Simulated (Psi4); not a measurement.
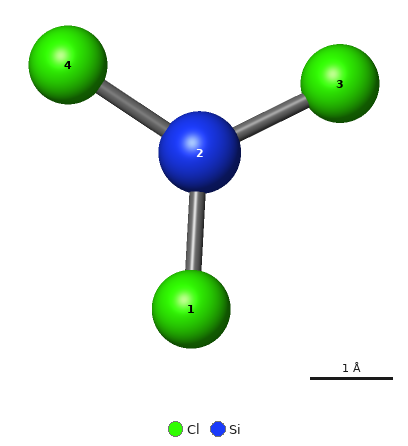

The input geometry (ball-and-stick view, seen on its broad side; atoms are numbered from 1 in the order of the input). Bond lengths as drawn: Cl–Si 1.95 Å.

# SiCl3 (charge +1): energy and gradient calculation

SiCl3, charge +1, SMILES Cl[Si+](Cl)Cl, computed with wB97X-D/aug-cc-pVDZ, RKS (Psi4 1.11).

The geometry comes from this level: PBE0-D4/def2-TZVP.

The input (cl3si.py)
```python
import psi4

psi4.set_memory('1600 MB')
psi4.set_num_threads(1)
psi4.set_output_file('cl3si.out', False)

m = psi4.geometry("""
1 1
Cl    -1.556000    -0.622300     0.990900
Si     0.000000    -0.000100    -0.000100
Cl     1.772000    -0.669600     0.449500
Cl    -0.216000     1.292000    -1.440300
units angstrom
symmetry c1
""")

psi4.set_options({
    'basis': 'aug-cc-pVDZ',
    'scf_type': 'df',
})

e_tot, wfn = psi4.gradient('wb97x-d', molecule=m, return_wfn=True)
print('gradient / Eh bohr^-1')
print(e_tot.np.round(6))
print(f'energy = {wfn.energy():.10f} Eh')
```

Run on 1 thread of AMD EPYC (Zen 3), 64 GiB of memory available, shared host.

Launched with:
```bash
python cl3si.py
```

Output
```
Psi4 1.11 release

gradient() will perform analytic gradient computation.

   => Loading Basis Set <=

    Name: AUG-CC-PVDZ
    Role: ORBITAL
    Keyword: BASIS

   => WB97X-D: Empirical Dispersion <=

    Chai and Head-Gordon Dispersion Correction

        s6 =       1.000000

         ---------------------------------------------------------
                                   SCF
                              RKS Reference
                        1 Threads,   1525 MiB Core
         ---------------------------------------------------------

  ==> Geometry <==

    Molecular point group: c1
    Full point group: C1

    Geometry (in Angstrom), charge = 1, multiplicity = 1:

       Center              X                  Y                   Z               Mass
    ------------   -----------------  -----------------  -----------------  -----------------
         CL          -1.556000000000    -0.622305261697     0.990894738303    34.968852682000
         SI           0.000000000000    -0.000105261697    -0.000105261697    27.976926534650
         CL           1.772000000000    -0.669605261697     0.449494738303    34.968852682000
         CL          -0.216000000000     1.291994738303    -1.440305261697    34.968852682000

  Running in c1 symmetry.

  Rotational constants: A =      0.08479  B =      0.08479  C =      0.04239 [cm^-1]
  Rotational constants: A =   2542.00612  B =   2541.86940  C =   1270.96888 [MHz]
  Nuclear repulsion =  330.127150927455659

  Charge       = 1
  Multiplicity = 1
  Electrons    = 64
  Nalpha       = 32
  Nbeta        = 32

  ==> Algorithm <==

  SCF Algorithm Type is DF.
  DIIS enabled.
  MOM disabled.
  Fractional occupation disabled.
  Guess Type is SAD.
  Energy threshold   = 1.00e-08
  Density threshold  = 1.00e-08
  Integral threshold = 1.00e-12

  ==> Primary Basis <==

  Basis Set: AUG-CC-PVDZ
    Blend: AUG-CC-PVDZ
    Number of shells: 44
    Number of basis functions: 108
    Number of Cartesian functions: 116
    Spherical Harmonics?: true
    Max angular momentum: 2

  ==> DFT Potential <==

   => LibXC <=

    Version 7.1.2

   => Composite Functional: WB97X-D <=

    wB97X-D Hyb-GGA Exchange-Correlation Functional

    Deriv               =              1
    GGA                 =           TRUE
    Meta                =          FALSE

    Exchange Hybrid     =           TRUE
    MP2 Hybrid          =          FALSE

   => Exchange-Correlation Functionals <=

    1.0000   wB97X-D range-separated functional

   => Exact (HF) Exchange <=

    0.7780            HF,LR [omega = 0.2000]
    0.2220               HF

   => LibXC Density Thresholds  <==

    XC_HYB_GGA_XC_WB97X_D:  1.00E-14

   => Molecular Quadrature <=

    Radial Scheme          =       TREUTLER
    Pruning Scheme         =           NONE
    Nuclear Scheme         =       TREUTLER

    Blocking Scheme        =         OCTREE
    BS radius alpha        =              1
    Pruning alpha          =              1
    Radial Points          =             75
    Spherical Points       =            302
    Total Points           =          88207
    Total Blocks           =            767
    Max Points             =            256
    Max Functions          =            108
    Weights Tolerance      =       1.00E-15

   => Loading Basis Set <=

    Name: (AUG-CC-PVDZ AUX)
    Role: JKFIT
    Keyword: DF_BASIS_SCF

  ==> Integral Setup <==

  DFHelper Memory: AOs need 0.137 GiB; user supplied 0.873 GiB.
  SCF_SUBTYPE=INCORE selected. In-core MEM_DF algorithm will be used.
  Using in-core AOs.

  ==> MemDFJK: Density-Fitted J/K Matrices <==

    J tasked:                   Yes
    K tasked:                   Yes
    wK tasked:                  Yes
    Omega:                2.000E-01
    Memory [MiB]:               894
    Algorithm:                 Core
    Schwarz Cutoff:           1E-12
    Mask sparsity (%):       0.0000
    Fitting Condition:        1E-10

   => Auxiliary Basis Set <=

  Basis Set: (AUG-CC-PVDZ AUX)
    Blend: AUG-CC-PVDZ-JKFIT
    Number of shells: 160
    Number of basis functions: 512
    Number of Cartesian functions: 600
    Spherical Harmonics?: true
    Max angular momentum: 3

  Cached 100.0% of DFT collocation blocks in 0.244 [GiB].

  Minimum eigenvalue in the overlap matrix is 1.3559545609E-03.
  Reciprocal condition number of the overlap matrix is 2.2026661590E-04.
    Using symmetric orthogonalization.

  ==> Pre-Iterations <==

  SCF Guess: Superposition of Atomic Densities via on-the-fly atomic UHF (no occupation information).

   -------------------------
    Irrep   Nso     Nmo
   -------------------------
     A        108     108
   -------------------------
    Total     108     108
   -------------------------

  ==> Iterations <==

                           Total Energy        Delta E     RMS |[F,P]|

   @DF-RKS iter SAD: -1670.37159953542687   -1.67037e+03   0.00000e+00
   @DF-RKS iter   1: -1669.85673799141000    5.14862e-01   2.36016e-03 ADIIS/DIIS
   @DF-RKS iter   2: -1669.86721667348638   -1.04787e-02   2.17536e-03 ADIIS/DIIS
   @DF-RKS iter   3: -1669.89802727357210   -3.08106e-02   1.79879e-04 ADIIS/DIIS
   @DF-RKS iter   4: -1669.89830840400600   -2.81130e-04   4.03730e-05 DIIS
   @DF-RKS iter   5: -1669.89832275294157   -1.43489e-05   9.04313e-06 DIIS
   @DF-RKS iter   6: -1669.89832374894513   -9.96004e-07   1.27390e-06 DIIS
   @DF-RKS iter   7: -1669.89832378736332   -3.84182e-08   1.92535e-07 DIIS
   @DF-RKS iter   8: -1669.89832378804999   -6.86668e-10   3.36367e-08 DIIS
   @DF-RKS iter   9: -1669.89832378807864   -2.86491e-11   5.77023e-09 DIIS
  Energy and wave function converged.

  ==> Post-Iterations <==

   Electrons on quadrature grid:
      Ntotal   =   63.9999949862 ; deviation = -5.014e-06

    Orbital Energies [Eh]
    ---------------------

    Doubly Occupied:

       1A   -101.975071     2A   -101.975052     3A   -101.975038
       4A    -66.681427     5A     -9.847339     6A     -9.847319
       7A     -9.847305     8A     -7.592994     9A     -7.592963
      10A     -7.592939    11A     -7.586133    12A     -7.586127
      13A     -7.586119    14A     -7.584552    15A     -7.584540
      16A     -7.584533    17A     -5.780307    18A     -4.128071
      19A     -4.123692    20A     -4.123688    21A     -1.223188
      22A     -1.182042    23A     -1.182036    24A     -0.859975
      25A     -0.759007    26A     -0.759001    27A     -0.712893
      28A     -0.673461    29A     -0.673457    30A     -0.661650
      31A     -0.661644    32A     -0.637854

    Virtual:

      33A     -0.243296    34A     -0.220900    35A     -0.092209
      36A     -0.090431    37A     -0.090422    38A     -0.062023
      39A     -0.055347    40A     -0.055345    41A     -0.027266
      42A     -0.000475    43A     -0.000470    44A      0.002842
      45A      0.002852    46A      0.007994    47A      0.007997
      48A      0.032438    49A      0.042824    50A      0.042828
      51A      0.044145    52A      0.055650    53A      0.084440
      54A      0.084445    55A      0.088601    56A      0.145126
      57A      0.145130    58A      0.188580    59A      0.188587
      60A      0.205384    61A      0.205386    62A      0.214135
      63A      0.244991    64A      0.262330    65A      0.295115
      66A      0.295129    67A      0.295935    68A      0.296633
      69A      0.321297    70A      0.321301    71A      0.344511
      72A      0.356008    73A      0.356016    74A      0.489235
      75A      0.489239    76A      0.498376    77A      0.504036
      78A      0.504044    79A      0.618930    80A      0.649321
      81A      0.667882    82A      0.667894    83A      0.668662
      84A      0.668670    85A      0.673830    86A      0.753863
      87A      0.785222    88A      0.785234    89A      0.876523
      90A      0.876531    91A      1.035773    92A      1.036347
      93A      1.036778    94A      1.036795    95A      1.057013
      96A      1.057027    97A      1.074825    98A      1.077252
      99A      1.100271   100A      1.100291   101A      1.123853
     102A      1.123880   103A      1.167175   104A      1.167216
     105A      1.187505   106A      1.346958   107A      1.346980
     108A      1.551881

    Final Occupation by Irrep:
              A
    DOCC [    32 ]
    NA   [    32 ]
    NB   [    32 ]

  @DF-RKS Final Energy: -1669.89832378807864

   => Energetics <=

    Nuclear Repulsion Energy =            330.1271509274556593
    One-Electron Energy =               -2949.7515598465579387
    Two-Electron Energy =                1026.8978187615332445
    DFT Exchange-Correlation Energy =     -77.1709514129972547
    Empirical Dispersion Energy =          -0.0007822175122615
    VV10 Nonlocal Energy =                  0.0000000000000000
    Total Energy =                      -1669.8983237880786419

Computation Completed

Properties will be evaluated at   0.000000,   0.000000,   0.000000 [a0]

Properties computed using the SCF density matrix

 Multipole Moments:

 ------------------------------------------------------------------------------------
     Multipole            Electronic (a.u.)      Nuclear  (a.u.)        Total (a.u.)
 ------------------------------------------------------------------------------------

 L = 1.  Multiply by 2.5417464519 to convert [e a0] to [Debye]
 Dipole X            :          0.0000541            0.0000000            0.0000541
 Dipole Y            :         -0.0000733           -0.0000794           -0.0001527
 Dipole Z            :         -0.0000986           -0.0000794           -0.0001780
 Magnitude           :                                                    0.0002407

 ------------------------------------------------------------------------------------

	total time  =         10 seconds =       0.17 minutes

         ------------------------------------------------------------
                                   SCF GRAD
         ------------------------------------------------------------

  ==> Geometry <==

    Molecular point group: c1
    Full point group: C1

    Geometry (in Angstrom), charge = 1, multiplicity = 1:

       Center              X                  Y                   Z               Mass
    ------------   -----------------  -----------------  -----------------  -----------------
         CL          -1.556000000000    -0.622305261697     0.990894738303    34.968852682000
         SI           0.000000000000    -0.000105261697    -0.000105261697    27.976926534650
         CL           1.772000000000    -0.669605261697     0.449494738303    34.968852682000
         CL          -0.216000000000     1.291994738303    -1.440305261697    34.968852682000

  Nuclear repulsion =  330.127150927455659

  ==> Basis Set <==

  Basis Set: AUG-CC-PVDZ
    Blend: AUG-CC-PVDZ
    Number of shells: 44
    Number of basis functions: 108
    Number of Cartesian functions: 116
    Spherical Harmonics?: true
    Max angular momentum: 2

  ==> DFJKGrad: Density-Fitted SCF Gradients <==

    Gradient:                    1
    J tasked:                  Yes
    K tasked:                  Yes
    wK tasked:                 Yes
    Omega:               2.000E-01
    Integrals threads:           1
    Memory [MiB]:             1144
    Schwarz Cutoff:          1E-12
    Fitting Condition:       1E-10

   => Auxiliary Basis Set <=

  Basis Set: (AUG-CC-PVDZ AUX)
    Blend: AUG-CC-PVDZ-JKFIT
    Number of shells: 160
    Number of basis functions: 512
    Number of Cartesian functions: 600
    Spherical Harmonics?: true
    Max angular momentum: 3

  ==> DFT Potential <==

   => LibXC <=

    Version 7.1.2

   => Composite Functional: WB97X-D <=

    wB97X-D Hyb-GGA Exchange-Correlation Functional

    Deriv               =              1
    GGA                 =           TRUE
    Meta                =          FALSE

    Exchange Hybrid     =           TRUE
    MP2 Hybrid          =          FALSE

   => Exchange-Correlation Functionals <=

    1.0000   wB97X-D range-separated functional

   => Exact (HF) Exchange <=

    0.7780            HF,LR [omega = 0.2000]
    0.2220               HF

   => LibXC Density Thresholds  <==

    XC_HYB_GGA_XC_WB97X_D:  1.00E-14

   => Molecular Quadrature <=

    Radial Scheme          =       TREUTLER
    Pruning Scheme         =           NONE
    Nuclear Scheme         =       TREUTLER

    Blocking Scheme        =         OCTREE
    BS radius alpha        =              1
    Pruning alpha          =              1
    Radial Points          =             75
    Spherical Points       =            302
    Total Points           =          88207
    Total Blocks           =            767
    Max Points             =            256
    Max Functions          =            108
    Weights Tolerance      =       1.00E-15

  -Total Gradient:
     Atom            X                  Y                   Z
    ------   -----------------  -----------------  -----------------
       1        0.012453839590     0.004987123478    -0.007930709468
       2       -0.000007783630     0.000030562848    -0.000054458996
       3       -0.014317869546     0.005419972015    -0.003635624420
       4        0.001687652475    -0.010254114259     0.011443703050

	total time  =          6 seconds =       0.10 minutes
```

Standard output
```
gradient / Eh bohr^-1
[[ 1.2454e-02  4.9870e-03 -7.9310e-03]
 [-8.0000e-06  3.1000e-05 -5.4000e-05]
 [-1.4318e-02  5.4200e-03 -3.6360e-03]
 [ 1.6880e-03 -1.0254e-02  1.1444e-02]]
energy = -1669.8983237881 Eh
```

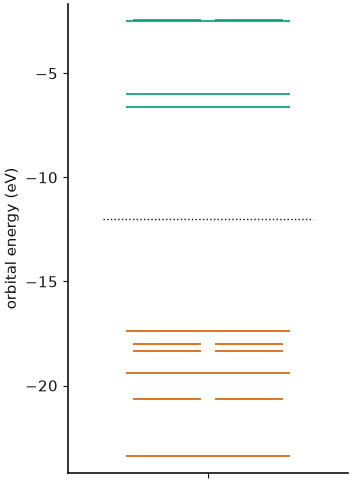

Orbital energies near the frontier; the dotted line parts filled from empty levels, and levels within 0.02 eV of each other stand side by side. Highest filled −17.36 eV, lowest empty −6.62 eV, 10.74 eV apart.

Key numbers

| quantity | value |
| --- | --- |
| outcome | converged |
| total energy | −1669.898324 hartree |
| dispersion energy | −0.000782 hartree |
| basis functions | 108 |
| largest force | 0.809 eV/Å |
| HOMO | −17.36 eV |
| LUMO | −6.62 eV |
| wall time | 19 s |
| peak memory | 0.62 GiB |
